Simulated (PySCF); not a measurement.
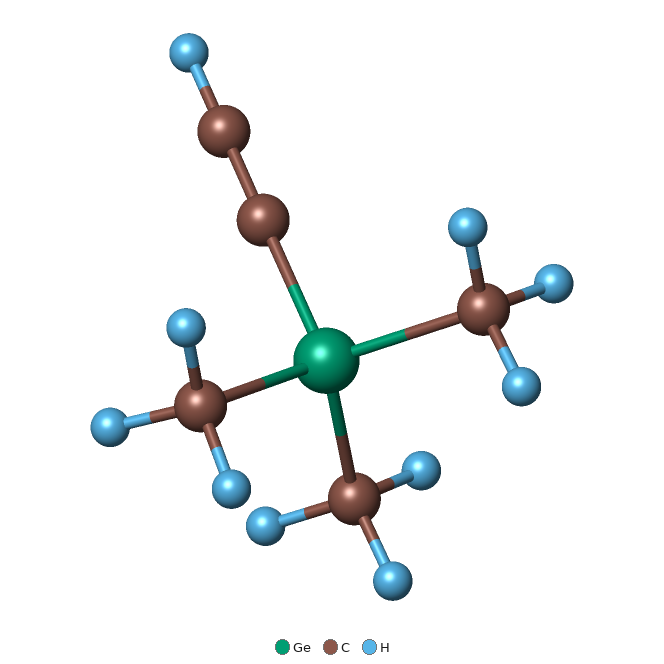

The picture comes from a calculation with PySCF.

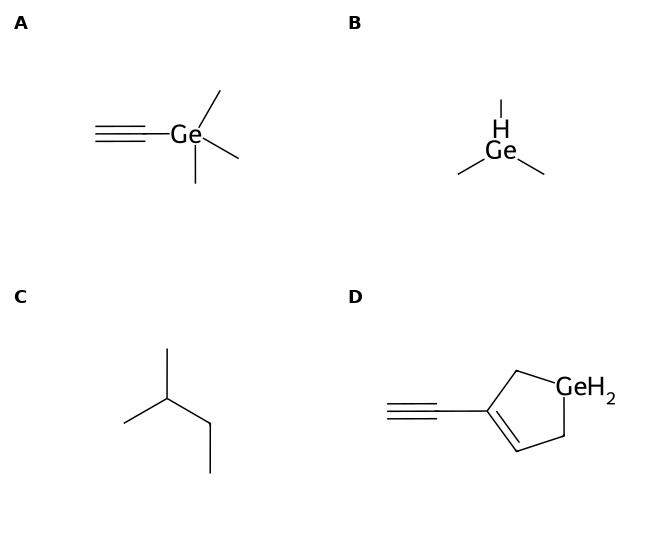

**The first picture shows one of the molecules drawn in the second. Which?**

A, `C#[C][Ge]([CH3])([CH3])[CH3]`.

Time and hardware: 4 timed runs behind this (inputs of 14 to 17 atoms) took 61 s to 2.1 min of wall time each, on one thread of Intel Xeon 6975P-C or Intel Xeon Platinum 8488C. The hosts were shared with other jobs, which can slow a run.
